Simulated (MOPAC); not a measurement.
# PM6-D3 run of C2H3B (SMILES BC#C)

What is the adiabatic ionisation energy of C2H3B at PM6-D3? 

The calculation is run with MOPAC 23.2.5.

9 further runs of the same task are left out: 9 set aside as unsound or not needed.

## Step 1: The molecule

The species is C2H3B (6 atoms), meant as a singlet with charge 0. SMILES: `BC#C`. All atoms were displaced at random from a relaxed shape. The run starts from this shape.

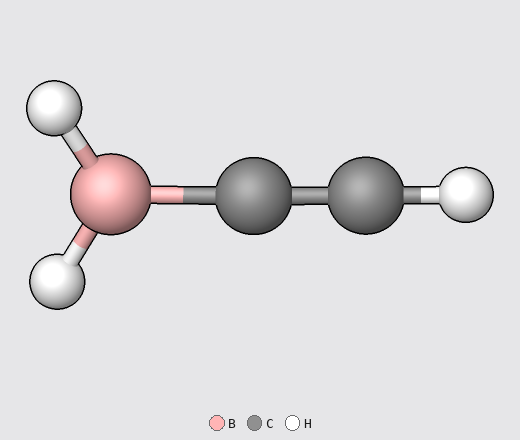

The structure, seen from a chosen angle (boron pink, carbon grey, hydrogen white).

## Step 2: A geometry optimisation at PM6-D3

run.mop

```
PM6-D3 DISP GRADIENTS GNORM=0.01 EF PRECISE CYCLES=300 AUX(PRECISION=6) THREADS=1
job C2H3B

B     -0.847942 1     0.647518 1    -0.405522 1
C      0.289949 1    -0.222230 1     0.114958 1
C      1.168674 1    -0.915345 1     0.537779 1
H     -1.779638 1     0.166049 1    -0.968849 1
H     -0.776599 1     1.822188 1    -0.250549 1
H      1.956740 1    -1.547181 1     0.880551 1
```

Started as:

```
mopac run.mop
```

run.out:

```text
MOPAC v23.2.5
PM6-D3 CALCULATION RESULTS

 *  PM6-D3     - CORRECT DISPERSION USING D3 METHOD
 *  PRECISE    - TIGHTER CRITERIA TO BE USED
 *  EF         - USE EF ROUTINE FOR MINIMUM SEARCH
 *  THREADS=1  - MULTI-THREADING NOT USED
 *  CYCLES=    - DO A MAXIMUM OF 300 STEPS
 *  GNORM      - EXIT WHEN GRADIENT NORM DROPS BELOW 0.010
 *  AUX        - OUTPUT AUXILIARY INFORMATION
 *  GRADIENTS  - ALL GRADIENTS TO BE PRINTED
 *  DISP       - PRINT DISPERSION AND HYDROGEN BOND ENERGIES
PM6-D3 DISP GRADIENTS GNORM=0.01 EF PRECISE CYCLES=300 AUX(PRECISION=6) THREADS=1
 job C2H3B

   ATOM   CHEMICAL          X               Y               Z
  NUMBER   SYMBOL      (ANGSTROMS)     (ANGSTROMS)     (ANGSTROMS)

     1       B         -0.84794200  *   0.64751800  *  -0.40552200  *
     2       C          0.28994900  *  -0.22223000  *   0.11495800  *
     3       C          1.16867400  *  -0.91534500  *   0.53777900  *
     4       H         -1.77963800  *   0.16604900  *  -0.96884900  *
     5       H         -0.77659900  *   1.82218800  *  -0.25054900  *
     6       H          1.95674000  *  -1.54718100  *   0.88055100  *

          CARTESIAN COORDINATES

    NO.       ATOM           X           Y           Z

     1         B         -0.8479      0.6475     -0.4055
     2         C          0.2899     -0.2222      0.1150
     3         C          1.1687     -0.9153      0.5378
     4         H         -1.7796      0.1660     -0.9688
     5         H         -0.7766      1.8222     -0.2505
     6         H          1.9567     -1.5472      0.8806

           Empirical Formula: C2 H3 B  =     6 atoms

      MOLECULAR POINT GROUP   :   C2v

      RHF CALCULATION, NO. OF DOUBLY OCCUPIED LEVELS = 7

          Geometry optimization using EF

          DIAGONAL MATRIX USED AS START HESSIAN

 CYCLE:     1 TIME:   0.004 TIME LEFT:  2.00D  GRAD.:    67.797 HEAT:  72.67033
 CYCLE:     2 TIME:   0.004 TIME LEFT:  2.00D  GRAD.:    30.180 HEAT:  72.57235
 CYCLE:     3 TIME:   0.000 TIME LEFT:  2.00D  GRAD.:    21.735 HEAT:  72.26589
 CYCLE:     4 TIME:   0.004 TIME LEFT:  2.00D  GRAD.:    16.872 HEAT:  72.14449
 CYCLE:     5 TIME:   0.000 TIME LEFT:  2.00D  GRAD.:     7.469 HEAT:  72.05192
 CYCLE:     6 TIME:   0.000 TIME LEFT:  2.00D  GRAD.:     6.879 HEAT:  72.05118
 CYCLE:     7 TIME:   0.000 TIME LEFT:  2.00D  GRAD.:     2.426 HEAT:  72.03642
 CYCLE:     8 TIME:   0.004 TIME LEFT:  2.00D  GRAD.:     2.953 HEAT:  72.03497
 CYCLE:     9 TIME:   0.000 TIME LEFT:  2.00D  GRAD.:     1.187 HEAT:  72.03175
 CYCLE:    10 TIME:   0.000 TIME LEFT:  2.00D  GRAD.:     0.800 HEAT:  72.02927
 CYCLE:    11 TIME:   0.004 TIME LEFT:  2.00D  GRAD.:     0.713 HEAT:  72.02777
 CYCLE:    12 TIME:   0.000 TIME LEFT:  2.00D  GRAD.:     0.501 HEAT:  72.02715
 CYCLE:    13 TIME:   0.000 TIME LEFT:  2.00D  GRAD.:     0.332 HEAT:  72.02666
 CYCLE:    14 TIME:   0.004 TIME LEFT:  2.00D  GRAD.:     0.206 HEAT:  72.02655
 CYCLE:    15 TIME:   0.000 TIME LEFT:  2.00D  GRAD.:     0.143 HEAT:  72.02646
 CYCLE:    16 TIME:   0.000 TIME LEFT:  2.00D  GRAD.:     0.079 HEAT:  72.02644
 CYCLE:    17 TIME:   0.004 TIME LEFT:  2.00D  GRAD.:     0.046 HEAT:  72.02643
 CYCLE:    18 TIME:   0.000 TIME LEFT:  2.00D  GRAD.:     0.032 HEAT:  72.02642
 CYCLE:    19 TIME:   0.000 TIME LEFT:  2.00D  GRAD.:     0.027 HEAT:  72.02642
 CYCLE:    20 TIME:   0.000 TIME LEFT:  2.00D  GRAD.:     0.030 HEAT:  72.02642
 CYCLE:    21 TIME:   0.004 TIME LEFT:  2.00D  GRAD.:     0.025 HEAT:  72.02642
 CYCLE:    22 TIME:   0.000 TIME LEFT:  2.00D  GRAD.:     0.028 HEAT:  72.02641
 CYCLE:    23 TIME:   0.000 TIME LEFT:  2.00D  GRAD.:     0.024 HEAT:  72.02641
 CYCLE:    24 TIME:   0.000 TIME LEFT:  2.00D  GRAD.:     0.027 HEAT:  72.02641
 CYCLE:    25 TIME:   0.004 TIME LEFT:  2.00D  GRAD.:     0.009 HEAT:  72.02641

     GRADIENT =  0.00919 IS LESS THAN CUTOFF =  0.01000

 -------------------------------------------------------------------------------
 PM6-D3 DISP GRADIENTS GNORM=0.01 EF PRECISE CYCLES=300 AUX(PRECISION=6) THREADS=1
 job C2H3B

     GEOMETRY OPTIMISED USING EIGENVECTOR FOLLOWING (EF).
     SCF FIELD WAS ACHIEVED

                              PM6-D3 CALCULATION

          FINAL HEAT OF FORMATION =         72.02641 KCAL/MOL =     301.35849 KJ/MOL

          TOTAL ENERGY            =      -7799.76159 KCAL/MOL = ELECTRONIC ENERGY + CORE-CORE REPULSION
          ENERGY OF ATOMS         =       7867.43520 KCAL/MOL
                              SUM =         67.67361 KCAL/MOL
          DISPERSION ENERGY       =         -0.35770 KCAL/MOL
                              SUM =         67.31591 KCAL/MOL = FINAL HEAT OF FORMATION

     *    WARNING - An energy term is incorrect or missing!

     *    FINAL HEAT OF FORMATION     =     72.02641 KCAL/MOL
     *    SUM OF CONTRIBUTIONS TO HoF =     67.31591 KCAL/MOL
     *                     DIFFERENCE =      4.71050 KCAL/MOL

          TOTAL ENERGY            =       -338.22967 EV
          ELECTRONIC ENERGY       =       -850.43327 EV
          CORE-CORE REPULSION     =        512.20359 EV
          COSMO AREA              =         89.71 SQUARE ANGSTROMS
          COSMO VOLUME            =         71.33 CUBIC ANGSTROMS

          GRADIENT NORM           =          0.00919          =       0.00375 PER ATOM
          IONIZATION POTENTIAL    =         10.184793 EV
          HOMO LUMO ENERGIES (EV) =        -10.185 -0.705
          NO. OF FILLED LEVELS    =          7
          MOLECULAR WEIGHT        =         37.8557         POINT GROUP:  C2v

          MOLECULAR DIMENSIONS (Angstroms)

            Atom       Atom       Distance
            H     6    H     5     4.48562
            H     5    H     4     2.03231
            H     5    C     2     0.00008

          SCF CALCULATIONS        =         27

          WALL-CLOCK TIME         =      0.047 SECONDS
          COMPUTATION TIME        =      0.046 SECONDS

       FINAL  POINT  AND  DERIVATIVES

   PARAMETER     ATOM    TYPE            VALUE        GRADIENT
      1          1  B    CARTESIAN X    -0.853689      0.000545  KCAL/ANGSTROM
      2          1  B    CARTESIAN Y     0.662441      0.003411  KCAL/ANGSTROM
      3          1  B    CARTESIAN Z    -0.410836      0.000258  KCAL/ANGSTROM
      4          2  C    CARTESIAN X     0.251482      0.001570  KCAL/ANGSTROM
      5          2  C    CARTESIAN Y    -0.201788      0.004845  KCAL/ANGSTROM
      6          2  C    CARTESIAN Z     0.102937      0.001360  KCAL/ANGSTROM
      7          3  C    CARTESIAN X     1.202967     -0.003439  KCAL/ANGSTROM
      8          3  C    CARTESIAN Y    -0.945927     -0.001706  KCAL/ANGSTROM
      9          3  C    CARTESIAN Z     0.545149     -0.001273  KCAL/ANGSTROM
     10          4  H    CARTESIAN X    -1.760313      0.002246  KCAL/ANGSTROM
     11          4  H    CARTESIAN Y     0.136349     -0.003233  KCAL/ANGSTROM
     12          4  H    CARTESIAN Z    -0.959717      0.000639  KCAL/ANGSTROM
     13          5  H    CARTESIAN X    -0.768304      0.000691  KCAL/ANGSTROM
     14          5  H    CARTESIAN Y     1.830684     -0.002921  KCAL/ANGSTROM
     15          5  H    CARTESIAN Z    -0.243763     -0.000176  KCAL/ANGSTROM
     16          6  H    CARTESIAN X     1.962354     -0.001612  KCAL/ANGSTROM
     17          6  H    CARTESIAN Y    -1.539843     -0.000395  KCAL/ANGSTROM
     18          6  H    CARTESIAN Z     0.898092     -0.000807  KCAL/ANGSTROM

   ATOM   CHEMICAL          X               Y               Z
  NUMBER   SYMBOL      (ANGSTROMS)     (ANGSTROMS)     (ANGSTROMS)

     1       B         -0.85368904  *   0.66244076  *  -0.41083565  *
     2       C          0.25148153  *  -0.20178802  *   0.10293682  *
     3       C          1.20296653  *  -0.94592729  *   0.54514879  *
     4       H         -1.76031329  *   0.13634874  *  -0.95971709  *
     5       H         -0.76830437  *   1.83068437  *  -0.24376310  *
     6       H          1.96235412  *  -1.53984318  *   0.89809209  *

                             CARTESIAN COORDINATES

   1    B       -0.853689044     0.662440758    -0.410835652
   2    C        0.251481535    -0.201788021     0.102936816
   3    C        1.202966534    -0.945927285     0.545148794
   4    H       -1.760313295     0.136348736    -0.959717091
   5    H       -0.768304367     1.830684368    -0.243763102
   6    H        1.962354115    -1.539843178     0.898092088

           Empirical Formula: C2 H3 B  =     6 atoms

      MOLECULAR POINT GROUP   :   C2v

                  EIGENVALUES
 -25.21055 -20.03401 -16.96283 -13.03037 -12.71502 -11.07000 -10.18479  -0.70502
   1.40849   2.05179   2.80582   4.92448   5.72073   6.06183   6.75402

              NET ATOMIC CHARGES AND DIPOLE CONTRIBUTIONS

  ATOM NO.   TYPE          CHARGE      No. of ELECS.   s-Pop       p-Pop
    1          B           0.090728        2.9093     1.11307     1.79620
    2          C          -0.189484        4.1895     1.21014     2.97935
    3          C          -0.178545        4.1785     1.18146     2.99709
    4          H           0.046448        0.9536     0.95355
    5          H           0.046452        0.9535     0.95355
    6          H           0.184401        0.8156     0.81560
 DIPOLE           X         Y         Z       TOTAL
 POINT-CHG.    -0.459     0.359    -0.213     0.620
 HYBRID         0.602    -0.470     0.280     0.813
 SUM            0.143    -0.112     0.066     0.193

          ATOMIC ORBITAL ELECTRON POPULATIONS

     Atom    s        px        py        pz
    1  B   1.11307   0.65108   0.87038   0.27473
    2  C   1.21014   1.00392   0.95922   1.01621
    3  C   1.18146   1.00724   1.07201   0.91784
    4  H   0.95355
    5  H   0.95355
    6  H   0.81560

 *                    *
 * JOB ENDED NORMALLY *
 *                    *

 TOTAL JOB TIME:             0.05 SECONDS

 == MOPAC DONE ==
```

It took 0.08 s on 1 thread of Arm Neoverse N1, shared host.

The path in brief:

```
step  energy from the first frame kept (eV)  largest force (eV/Å)
   0                                 0.0000                2.0062
   1                                -0.0042                0.9300
   2                                -0.0175                0.5832
   3                                -0.0228                0.4927
   4                                -0.0268                0.1751
   5                                -0.0268                0.2070
   6                                -0.0275                0.0767
   7                                -0.0276                0.0851
   8                                -0.0277                0.0316
   9                                -0.0278                0.0217
  10                                -0.0279                0.0200
  11                                -0.0279                0.0123
  12                                -0.0279                0.0091
  13                                -0.0279                0.0056
  14                                -0.0279                0.0040
  15                                -0.0279                0.0024
  16                                -0.0279                0.0010
  17                                -0.0279                0.0009
  18                                -0.0279                0.0007
  19                                -0.0279                0.0009
  20                                -0.0279                0.0008
  21                                -0.0279                0.0008
  22                                -0.0279                0.0007
  23                                -0.0279                0.0007
  24                                -0.0279                0.0002
```

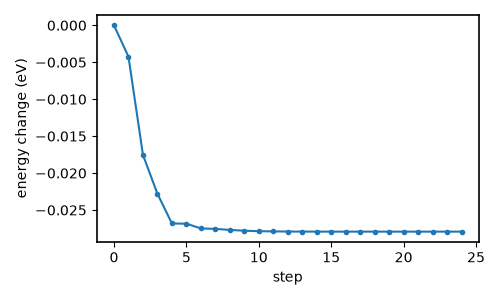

Energy along the run.

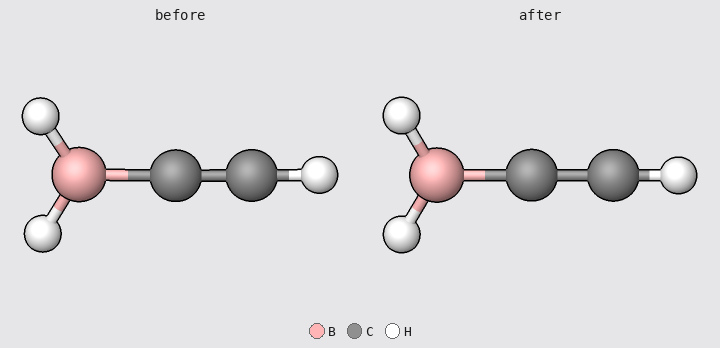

Before and after, at one scale.

After the run. Bond lengths: B1–C2 1.494 Å, C2–C3 1.286 Å, B1–H4 1.183 Å, B1–H5 1.183 Å, C3–H6 1.027 Å. Angles: B1–C2–C3 180.0°, C2–B1–H4 118.0°, C2–B1–H5 118.0°, C2–C3–H6 180.0°, H4–B1–H5 124.0°.

(Part 1 of 2 ends here.)
